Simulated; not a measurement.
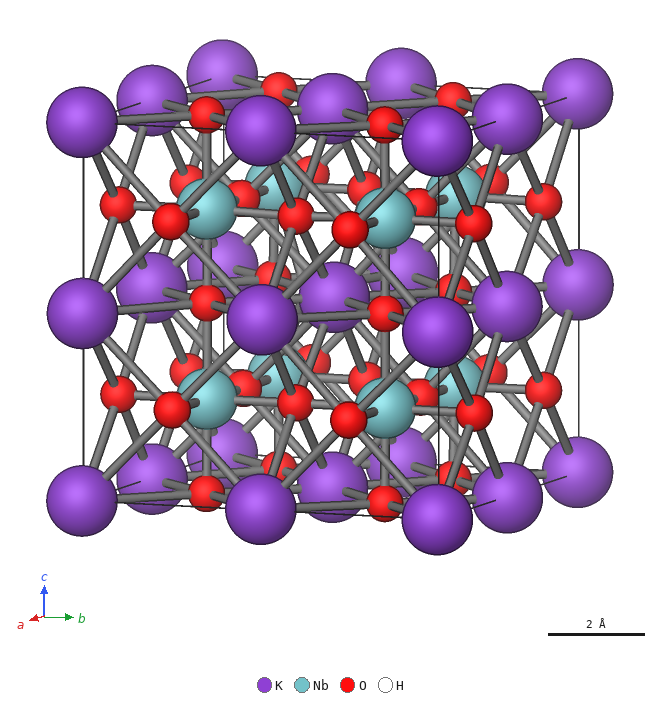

Figure 1. The structure as given in the input (ball-and-stick view of the cell of the calculation, seen slightly off an axis).

Geometry relaxation of K₈Nb₈O₂₄H (part 1 of 3)

- system: K₈Nb₈O₂₄H (defect cell, 41 atoms in the cell)
- method: DFT, PBEsol, PAW, plane waves

Output:
```
Pseudopotentials: kind: paw
Functional definition: PBEsol
  exchange = pbesol_x
  correlation = pbesol_c
Crystal: 41 atoms, lattice volume = 506.826 Å³
Basis set: ecut = 420 eV, 9843 PW (Γ), exchange–correlation on 108×108×108 points (8 copies of the dense FFT grid, shifted against one another)
Bands: 202, of which v1, the nominal top of the filled ones, is band 161 counted from 1 (160 counted from 0)
Symmetry: 1 space group operations
k-points: 1
Non-local potential: K, projectors of the file, l = 0: 3, l = 1: 2, l = 2: 2
Non-local potential: Nb, projectors of the file, l = 0: 3, l = 1: 2, l = 2: 2, l = 3: 1
Non-local potential: O, projectors of the file, l = 0: 2, l = 1: 2, l = 2: 1
Non-local potential: H, projectors of the file, l = 0: 2, l = 1: 1
PAW form: soft (Blöchl's): semilocal exchange-correlation on the pseudo side does not see the compensation charge
PAW frozen core: K, regenerated for the run's functional, and the local potential with it (the file was generated under x = pbe(κ = 0.804, μ = 0.2195149727645171), c = pbe(β = 0.06672455060314922))
PAW frozen core: Nb, regenerated for the run's functional, and the local potential with it (the file was generated under x = pbe(κ = 0.804, μ = 0.2195149727645171), c = pbe(β = 0.06672455060314922))
PAW frozen core: O, regenerated for the run's functional, and the local potential with it (the file was generated under x = pbe(κ = 0.804, μ = 0.2195149727645171), c = pbe(β = 0.06672455060314922))
PAW one-centre angular grid: K, 110 points (default); XC on 64 Gauss nodes
PAW one-centre angular grid: Nb, 590 points (default); XC on 64 Gauss nodes
PAW one-centre angular grid: O, 110 points (default); XC on 64 Gauss nodes
PAW one-centre angular grid: H, 110 points (default); XC on 64 Gauss nodes
Initial density: superposition of atomic densities (chi_scale 0.1, normalization cell, long waves kept (reshape's long-wave potential 0.03 eV rms))
Starting moments: Σ|m| = 0.999 μB on 9 of 41 sites
Initial wavefunctions: pseudopotential atomic-orbital guess
Functional: x = pbesol(κ = 0.804, μ = 0.12345679012345678), c = pbesol(β = 0.046)
SCF iter   1: F=—  HF=-61606.862446 eV  |F-HF|=—  |Δ(HF+E_count)|=         —  Δρ=3.74e-2 (↑3.74e-2 ↓3.67e-2)  dr2=3.50e1  dr2_m=1.59e-1  M=1.000 μB ∫|m|=1.040 μB  β_m=0.30  ethr=3.10e-3  ⟨swp⟩=5.5  Hψ=1642  notcnv=0  defer=25
Mixer restart at iter 1: flushing history
preconditioner: auto → Resta (q_TF=auto, 2.528 Å⁻¹)  ε∞=4.7  [insulator: Δε(μ)=0.241 eV  Ē_g=13.346 eV  σ=0.010 eV  W_gap=1.00  n_scr=146 (ndim 8)  ℏωp=25.6 eV  f_vac=0.000  D(μ)=0.00/eV (n_scr^D=0)  ε∞_Penn≈4.7]
spin=Collinear: Resta preconditioning applied to the charge; magnetization (m = ρ↑ − ρ↓) channel mixes plain (no charge-response kernel on spin).
SCF iter   2: F=—  HF=-61602.891023 eV  |F-HF|=—  |Δ(HF+E_count)|=    3.97e0  Δρ=2.37e-2 (↑2.34e-2 ↓2.37e-2)  dr2=1.29e1  dr2_m=5.57e-2  M=1.000 μB ∫|m|=1.078 μB  β_m=0.49  ethr=3.10e-3  ⟨swp⟩=2.5  Hψ=685  notcnv=0  defer=70
SCF iter   3: F=—  HF=-61605.114426 eV  |F-HF|=—  |Δ(HF+E_count)|=    2.22e0  Δρ=8.98e-3 (↑8.20e-3 ↓8.98e-3)  dr2=1.78e0  dr2_m=8.58e-3  M=1.000 μB ∫|m|=1.054 μB  β_m=0.61  ethr=3.10e-3  ⟨swp⟩=2.0  Hψ=674  notcnv=0  defer=70
SCF iter   4: F=—  HF=-61605.935656 eV  |F-HF|=—  |Δ(HF+E_count)|=   8.21e-1  Δρ=4.20e-3 (↑4.20e-3 ↓3.47e-3)  dr2=2.73e-1  dr2_m=8.52e-3  M=1.000 μB ∫|m|=1.086 μB  β_m=0.64  ethr=5.53e-4  ⟨swp⟩=3.0  Hψ=990  notcnv=0  defer=70
SCF iter   5: F=—  HF=-61605.903643 eV  |F-HF|=—  |Δ(HF+E_count)|=         —  Δρ=1.72e-3 (↑1.72e-3 ↓1.69e-3)  dr2=4.71e-2  dr2_m=7.01e-4  M=1.000 μB ∫|m|=1.087 μB  β_m=0.64  ethr=8.50e-5  ⟨swp⟩=2.5  Hψ=551  notcnv=0  defer=70
Mixer restart at iter 5: flushing history
SCF iter   6: F=—  HF=-61605.907693 eV  |F-HF|=—  |Δ(HF+E_count)|=   4.05e-3  Δρ=9.20e-4 (↑9.20e-4 ↓7.91e-4)  dr2=1.67e-2  dr2_m=4.11e-4  M=1.000 μB ∫|m|=1.092 μB  β_m=0.73  ethr=1.47e-5  ⟨swp⟩=2.0  Hψ=658  notcnv=0  defer=70
SCF iter   7: F=—  HF=-61605.902727 eV  |F-HF|=—  |Δ(HF+E_count)|=   4.97e-3  Δρ=7.00e-4 (↑7.00e-4 ↓6.33e-4)  dr2=8.51e-3  dr2_m=1.50e-4  M=1.000 μB ∫|m|=1.093 μB  β_m=0.70  ethr=5.19e-6  ⟨swp⟩=2.5  Hψ=635  notcnv=0  defer=70
SCF iter   8: F=—  HF=-61605.902447 eV  |F-HF|=—  |Δ(HF+E_count)|=   2.80e-4  Δρ=1.44e-4 (↑1.44e-4 ↓1.30e-4)  dr2=2.84e-4  dr2_m=6.36e-6  M=1.000 μB ∫|m|=1.095 μB  β_m=0.80  ethr=2.65e-6  ⟨swp⟩=2.0  Hψ=665  notcnv=0  defer=70
SCF iter   9: F=—  HF=-61605.902492 eV  |F-HF|=—  |Δ(HF+E_count)|=   4.48e-5  Δρ=1.03e-4 (↑1.03e-4 ↓9.05e-5)  dr2=1.62e-4  dr2_m=2.25e-6  M=1.000 μB ∫|m|=1.095 μB  β_m=0.73  ethr=8.84e-8  ⟨swp⟩=2.0  Hψ=645  notcnv=0  defer=70
SCF iter  10: F=—  HF=-61605.902476 eV  |F-HF|=—  |Δ(HF+E_count)|=   1.58e-5  Δρ=2.21e-5 (↑2.21e-5 ↓2.11e-5)  dr2=8.21e-6  dr2_m=4.10e-8  M=1.000 μB ∫|m|=1.095 μB  β_m=0.72  ethr=5.05e-8  ⟨swp⟩=2.0  Hψ=545  notcnv=0  defer=70
SCF iter  11: F=-61605.902475 eV  HF=-61605.902477 eV  |F-HF|=2.02e-6  |Δ(HF+E_count)|=   1.42e-6  Δρ=1.24e-5 (↑1.24e-5 ↓1.16e-5)  dr2=2.78e-6  dr2_m=1.74e-8  M=1.000 μB ∫|m|=1.095 μB  ethr=2.56e-9  ⟨swp⟩=10.5  Hψ=2054  notcnv=0
SCF 1 converged in 11 iterations: F = -61605.902475 eV  dr2 = 2.78e-6
  greatest PAW one-centre occupation: 0.998 electrons in one spin orbital (limit 2), on the Nb atom at site 10 (counted from 0), in its partial waves of l = 0
relax step   1: F+E_penalty+E_count = -61605.90247526 eV  Δ(F+E_penalty+E_count) = +0.000e0 eV  max|allowed force component| = 3.222e0 eV/Å  Δτ_max = 0.0000 Å  (11 SCF iters, dr2 threshold 2.25e-5 eV, accepted)
Initial density: handed on by an earlier stage of this run
Starting moments: Σ|m| = 0.999 μB on 9 of 41 sites; this step starts from the density that it was given
Initial wavefunctions: those handed on with the density
iter 1 solved again at ethr=2.11e-4 eV; its pass at ethr=3.10e-3 eV (dr2=6.76e-1 eV) is discarded
SCF iter   1: F=—  HF=-61607.171683 eV  |F-HF|=—  |Δ(HF+E_count)|=         —  Δρ=7.88e-3 (↑7.88e-3 ↓3.59e-3)  dr2=6.29e-1  dr2_m=6.72e-2  M=1.000 μB ∫|m|=1.103 μB  β_m=0.30  ethr=2.11e-4  ⟨swp⟩=3.5  Hψ=1328  notcnv=0  defer=69
preconditioner: auto → Resta (q_TF=auto, 2.528 Å⁻¹)  ε∞=5.2  [insulator: Δε(μ)=0.220 eV  Ē_g=12.429 eV  σ=0.010 eV  W_gap=1.00  n_scr=146 (ndim 8)  ℏωp=25.6 eV  f_vac=0.011  D(μ)=0.00/eV (n_scr^D=0)  ε∞_Penn≈5.2]
spin=Collinear: Resta preconditioning applied to the charge; magnetization (m = ρ↑ − ρ↓) channel mixes plain (no charge-response kernel on spin).
SCF iter   2: F=—  HF=-61607.113598 eV  |F-HF|=—  |Δ(HF+E_count)|=   5.81e-2  Δρ=4.84e-3 (↑4.84e-3 ↓2.43e-3)  dr2=2.18e-1  dr2_m=2.66e-2  M=1.000 μB ∫|m|=1.105 μB  β_m=0.51  ethr=1.96e-4  ⟨swp⟩=2.5  Hψ=510  notcnv=0  defer=69
SCF iter   3: F=—  HF=-61607.095293 eV  |F-HF|=—  |Δ(HF+E_count)|=   1.83e-2  Δρ=1.15e-3 (↑1.15e-3 ↓9.11e-4)  dr2=1.67e-2  dr2_m=1.30e-3  M=1.000 μB ∫|m|=1.114 μB  β_m=0.58  ethr=6.78e-5  ⟨swp⟩=3.0  Hψ=674  notcnv=0  defer=69
SCF iter   4: F=—  HF=-61607.096224 eV  |F-HF|=—  |Δ(HF+E_count)|=   9.30e-4  Δρ=5.16e-4 (↑5.16e-4 ↓4.42e-4)  dr2=3.83e-3  dr2_m=2.10e-4  M=1.000 μB ∫|m|=1.116 μB  β_m=0.63  ethr=5.20e-6  ⟨swp⟩=2.0  Hψ=689  notcnv=0  defer=70
SCF iter   5: F=—  HF=-61607.096087 eV  |F-HF|=—  |Δ(HF+E_count)|=   1.37e-4  Δρ=1.67e-4 (↑1.67e-4 ↓1.52e-4)  dr2=4.91e-4  dr2_m=1.87e-5  M=1.000 μB ∫|m|=1.117 μB  β_m=0.66  ethr=1.19e-6  ⟨swp⟩=2.0  Hψ=722  notcnv=0  defer=70
SCF iter   6: F=—  HF=-61607.096036 eV  |F-HF|=—  |Δ(HF+E_count)|=   5.13e-5  Δρ=7.67e-5 (↑7.67e-5 ↓7.47e-5)  dr2=8.29e-5  dr2_m=4.26e-6  M=1.000 μB ∫|m|=1.117 μB  β_m=0.69  ethr=1.53e-7  ⟨swp⟩=2.0  Hψ=645  notcnv=0  defer=70
relax step   2: F+E_penalty+E_count = -61607.09610150 eV  Δ(F+E_penalty+E_count) = -1.194e0 eV  max|allowed force component| = 2.995e0 eV/Å  Δτ_max = 0.1944 Å  (9 SCF iters, dr2 threshold 1.00e-4 eV, accepted)
preconditioner: auto → Resta (q_TF=auto, 2.528 Å⁻¹)  ε∞=5.2  [insulator: Δε(μ)=0.206 eV  Ē_g=12.494 eV  σ=0.010 eV  W_gap=1.00  n_scr=146 (ndim 8)  ℏωp=25.6 eV  f_vac=0.012  D(μ)=0.01/eV (n_scr^D=0)  ε∞_Penn≈5.2]
spin=Collinear: Resta preconditioning applied to the charge; magnetization (m = ρ↑ − ρ↓) channel mixes plain (no charge-response kernel on spin).
relax step   3: F+E_penalty+E_count = -61608.28856253 eV  Δ(F+E_penalty+E_count) = -1.192e0 eV  max|allowed force component| = 2.956e0 eV/Å  Δτ_max = 0.1919 Å  (9 SCF iters, dr2 threshold 1.00e-4 eV, accepted)
preconditioner: auto → Resta (q_TF=auto, 2.528 Å⁻¹)  ε∞=5.1  [insulator: Δε(μ)=0.184 eV  Ē_g=12.588 eV  σ=0.010 eV  W_gap=1.00  n_scr=146 (ndim 8)  ℏωp=25.6 eV  f_vac=0.012  D(μ)=0.02/eV (n_scr^D=0)  ε∞_Penn≈5.1]
spin=Collinear: Resta preconditioning applied to the charge; magnetization (m = ρ↑ − ρ↓) channel mixes plain (no charge-response kernel on spin).
relax step   4: F+E_penalty+E_count = -61608.46253306 eV  Δ(F+E_penalty+E_count) = -1.740e-1 eV  max|allowed force component| = 6.117e0 eV/Å  Δτ_max = 0.1957 Å  (7 SCF iters, dr2 threshold 1.00e-4 eV, accepted)
preconditioner: auto → Resta (q_TF=auto, 2.528 Å⁻¹)  ε∞=5.2  [insulator: Δε(μ)=0.170 eV  Ē_g=12.552 eV  σ=0.010 eV  W_gap=1.00  n_scr=146 (ndim 8)  ℏωp=25.6 eV  f_vac=0.012  D(μ)=0.05/eV (n_scr^D=0)  ε∞_Penn≈5.2]
spin=Collinear: Resta preconditioning applied to the charge; magnetization (m = ρ↑ − ρ↓) channel mixes plain (no charge-response kernel on spin).
relax step   5: F+E_penalty+E_count = -61608.98680451 eV  Δ(F+E_penalty+E_count) = -5.243e-1 eV  max|allowed force component| = 1.356e0 eV/Å  Δτ_max = 0.1210 Å  (6 SCF iters, dr2 threshold 1.00e-4 eV, accepted)
preconditioner: auto → Resta (q_TF=auto, 2.528 Å⁻¹)  ε∞=5.2  [insulator: Δε(μ)=0.176 eV  Ē_g=12.555 eV  σ=0.010 eV  W_gap=1.00  n_scr=146 (ndim 8)  ℏωp=25.6 eV  f_vac=0.012  D(μ)=0.03/eV (n_scr^D=0)  ε∞_Penn≈5.2]
spin=Collinear: Resta preconditioning applied to the charge; magnetization (m = ρ↑ − ρ↓) channel mixes plain (no charge-response kernel on spin).
relax step   6: F+E_penalty+E_count = -61609.09426266 eV  Δ(F+E_penalty+E_count) = -1.075e-1 eV  max|allowed force component| = 1.157e0 eV/Å  Δτ_max = 0.2000 Å  (6 SCF iters, dr2 threshold 1.00e-4 eV, accepted)
preconditioner: auto → Resta (q_TF=auto, 2.528 Å⁻¹)  ε∞=5.2  [insulator: Δε(μ)=0.152 eV  Ē_g=12.563 eV  σ=0.010 eV  W_gap=1.00  n_scr=146 (ndim 8)  ℏωp=25.6 eV  f_vac=0.013  D(μ)=0.10/eV (n_scr^D=0)  ε∞_Penn≈5.2]
spin=Collinear: Resta preconditioning applied to the charge; magnetization (m = ρ↑ − ρ↓) channel mixes plain (no charge-response kernel on spin).
relax step   7: F+E_penalty+E_count = -61609.21388741 eV  Δ(F+E_penalty+E_count) = -1.196e-1 eV  max|allowed force component| = 5.417e-1 eV/Å  Δτ_max = 0.1949 Å  (7 SCF iters, dr2 threshold 8.37e-5 eV, accepted)
preconditioner: auto → Resta (q_TF=auto, 2.528 Å⁻¹)  ε∞=5.2  [insulator: Δε(μ)=0.129 eV  Ē_g=12.566 eV  σ=0.010 eV  W_gap=1.00  n_scr=146 (ndim 8)  ℏωp=25.6 eV  f_vac=0.012  D(μ)=0.32/eV (n_scr^D=0)  ε∞_Penn≈5.2]
spin=Collinear: Resta preconditioning applied to the charge; magnetization (m = ρ↑ − ρ↓) channel mixes plain (no charge-response kernel on spin).
relax step   8: F+E_penalty+E_count = -61609.29186980 eV  Δ(F+E_penalty+E_count) = -7.798e-2 eV  max|allowed force component| = 4.818e-1 eV/Å  Δτ_max = 0.2000 Å  (9 SCF iters, dr2 threshold 6.43e-5 eV, accepted)
preconditioner: auto → Resta (q_TF=auto, 2.528 Å⁻¹)  ε∞=5.1  [insulator: Δε(μ)=0.136 eV  Ē_g=12.575 eV  σ=0.010 eV  W_gap=1.00  n_scr=146 (ndim 8)  ℏωp=25.6 eV  f_vac=0.012  D(μ)=0.23/eV (n_scr^D=0)  ε∞_Penn≈5.1]
spin=Collinear: Resta preconditioning applied to the charge; magnetization (m = ρ↑ − ρ↓) channel mixes plain (no charge-response kernel on spin).
relax step   9: F+E_penalty+E_count = -61609.30645980 eV  Δ(F+E_penalty+E_count) = -1.459e-2 eV  max|allowed force component| = 3.540e-1 eV/Å  Δτ_max = 0.0652 Å  (10 SCF iters, dr2 threshold 5.09e-5 eV, accepted)
preconditioner: auto → Resta (q_TF=auto, 2.528 Å⁻¹)  ε∞=5.1  [insulator: Δε(μ)=0.132 eV  Ē_g=12.626 eV  σ=0.010 eV  W_gap=1.00  n_scr=146 (ndim 8)  ℏωp=25.6 eV  f_vac=0.012  D(μ)=0.28/eV (n_scr^D=0)  ε∞_Penn≈5.1]
spin=Collinear: Resta preconditioning applied to the charge; magnetization (m = ρ↑ − ρ↓) channel mixes plain (no charge-response kernel on spin).
relax step  10: F+E_penalty+E_count = -61609.28557179 eV  Δ(F+E_penalty+E_count) = +2.089e-2 eV  max|allowed force component| = 4.030e-1 eV/Å  Δτ_max = 0.1009 Å  (10 SCF iters, dr2 threshold 6.77e-5 eV, rejected (line search))
preconditioner: auto → Resta (q_TF=auto, 2.528 Å⁻¹)  ε∞=5.1  [insulator: Δε(μ)=0.137 eV  Ē_g=12.616 eV  σ=0.010 eV  W_gap=1.00  n_scr=146 (ndim 8)  ℏωp=25.6 eV  f_vac=0.012  D(μ)=0.21/eV (n_scr^D=0)  ε∞_Penn≈5.1]
spin=Collinear: Resta preconditioning applied to the charge; magnetization (m = ρ↑ − ρ↓) channel mixes plain (no charge-response kernel on spin).
relax step  11: F+E_penalty+E_count = -61609.32738355 eV  Δ(F+E_penalty+E_count) = -2.092e-2 eV  max|allowed force component| = 1.803e-1 eV/Å  Δτ_max = 0.0505 Å  (12 SCF iters, accepted)
preconditioner: auto → Resta (q_TF=auto, 2.528 Å⁻¹)  ε∞=5.1  [insulator: Δε(μ)=0.144 eV  Ē_g=12.610 eV  σ=0.010 eV  W_gap=1.00  n_scr=146 (ndim 8)  ℏωp=25.6 eV  f_vac=0.012  D(μ)=0.15/eV (n_scr^D=0)  ε∞_Penn≈5.1]
spin=Collinear: Resta preconditioning applied to the charge; magnetization (m = ρ↑ − ρ↓) channel mixes plain (no charge-response kernel on spin).
relax step  12: F+E_penalty+E_count = -61609.32969462 eV  Δ(F+E_penalty+E_count) = -2.311e-3 eV  max|allowed force component| = 1.152e-1 eV/Å  Δτ_max = 0.0536 Å  (9 SCF iters, dr2 threshold 8.44e-6 eV, accepted)
preconditioner: auto → Resta (q_TF=auto, 2.528 Å⁻¹)  ε∞=5.1  [insulator: Δε(μ)=0.150 eV  Ē_g=12.638 eV  σ=0.010 eV  W_gap=1.00  n_scr=146 (ndim 8)  ℏωp=25.6 eV  f_vac=0.012  D(μ)=0.11/eV (n_scr^D=0)  ε∞_Penn≈5.1]
spin=Collinear: Resta preconditioning applied to the charge; magnetization (m = ρ↑ − ρ↓) channel mixes plain (no charge-response kernel on spin).
relax step  13: F+E_penalty+E_count = -61609.32880599 eV  Δ(F+E_penalty+E_count) = +8.886e-4 eV  max|allowed force component| = 3.189e-1 eV/Å  Δτ_max = 0.0454 Å  (10 SCF iters, dr2 threshold 3.44e-6 eV, rejected (line search))
preconditioner: auto → Resta (q_TF=auto, 2.528 Å⁻¹)  ε∞=5.1  [insulator: Δε(μ)=0.145 eV  Ē_g=12.628 eV  σ=0.010 eV  W_gap=1.00  n_scr=146 (ndim 8)  ℏωp=25.6 eV  f_vac=0.012  D(μ)=0.15/eV (n_scr^D=0)  ε∞_Penn≈5.1]
spin=Collinear: Resta preconditioning applied to the charge; magnetization (m = ρ↑ − ρ↓) channel mixes plain (no charge-response kernel on spin).
```

Time and hardware: the PBEsol relaxation behind this (41 atoms in its input) took 92 s (wall time) on 8 threads of Intel Xeon 6975P-C. The command was `dft run in.yaml --threads 8 --pin off --max-ram 13300MiB --runs-dir r --events-out ev --progress --plain`. The host was shared, so the time is rough. The program was a development build.
